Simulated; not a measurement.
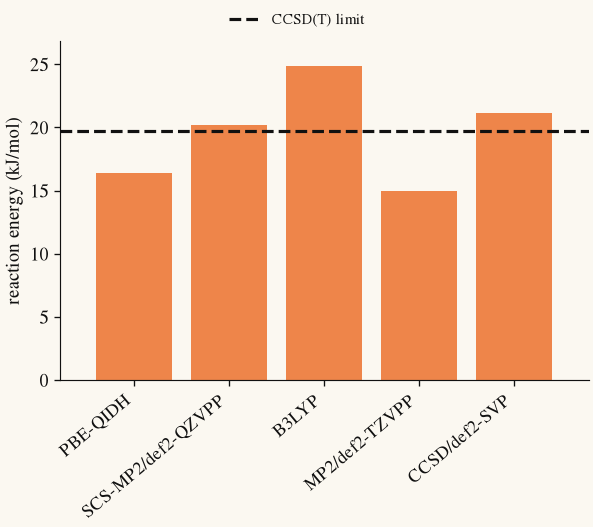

Electronic reaction energy of SiSbNH₅OF (N[SiH](F)[O][SbH2]) + SiNH₅ (N[SiH3]) → SiSbNH₆ ([SiH3][NH][SbH2]) + SiNH₄OF (N[SiH](O)F) (SMILES in brackets) at several levels (functionals in def2-TZVPP unless a basis is named), isolated molecules at PBE0-D4 triple-zeta geometries, minima by their frequencies, no zero-point or thermal terms. The line is frozen-core CCSD(T) at the basis limit (MP2 extrapolated from triple and quadruple zeta, plus CCSD(T) less MP2 in a smaller set). PBE-QIDH holds a correlation term that converges slowly with the basis, so part of the distance to the limit is basis error. No dispersion term is added to PBE-QIDH. The distance of SCS-MP2/def2-QZVPP, MP2/def2-TZVPP and CCSD/def2-SVP to the limit includes basis error. Core potentials past Kr.

> What range do the values span, the line included?

From 14.9 kJ/mol (MP2/def2-TZVPP) to 24.8 kJ/mol (B3LYP).

> Give the values.

| level | kJ/mol | less CCSD(T) limit |
| --- | --- | --- |
| PBE-QIDH | 16.4 | −3.4 |
| SCS-MP2/def2-QZVPP | 20.2 | 0.4 |
| B3LYP | 24.8 | 5.1 |
| MP2/def2-TZVPP | 14.9 | −4.8 |
| CCSD/def2-SVP | 21.1 | 1.4 |
| CCSD(T) limit | 19.7 | 0.0 |

Caveats: outer-core shells are correlated without core-valence functions, which makes the correlated values less sure; spin-orbit coupling is left out, and with Sb it can shift these values; one conformer of each flexible molecule.
